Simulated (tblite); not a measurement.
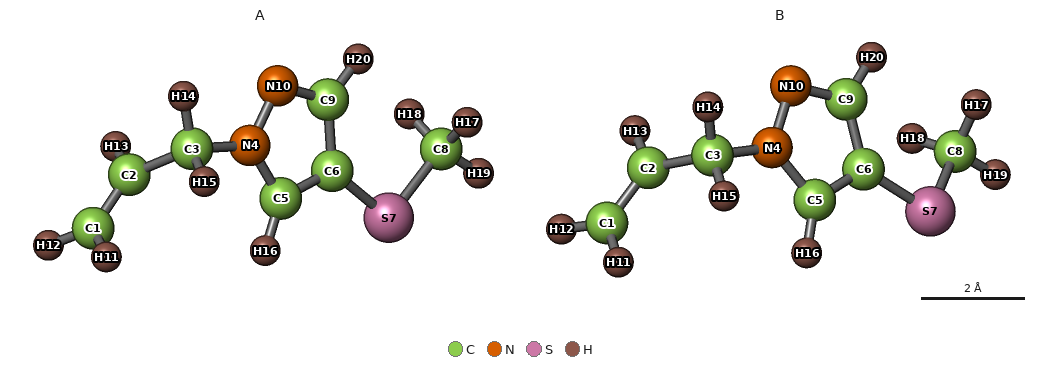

Two geometries of C$_{7}$H$_{10}$N$_{2}$S, drawn at one scale. One is the start of a relaxation, the other its converged end. Style: ball-and-stick. Shown from a free direction.

All numbers below come from tblite, GFN2-xTB geometry optimisation, gas phase. 

**Which one is relaxed?**

Structure A is the relaxed one. Over 127 geometry steps the energy falls by 17.2 kJ/mol. The atom that moves furthest after the best rigid fit is S7 (0.65 Å). By element the largest moves are S 0.65 Å, H 0.63 Å, C 0.39 Å, N 0.15 Å. Some distances before and after: C1–C2 1.356 → 1.319 Å, N4–C5 1.384 → 1.349 Å, C3–N4 1.466 → 1.440 Å, C6–S7 1.733 → 1.755 Å. Among the angles between lasting bonds that change: S7–C8–H19 109.3° → 106.2°, N4–N10–C9 103.9° → 106.6°, C6–C9–N10 112.9° → 110.4°. Groups turn about C3–N4 by about 25°, C6–S7 by about 20°. Cost: 0.85 s on 1 thread of Arm Neoverse V2, with other jobs on the host.
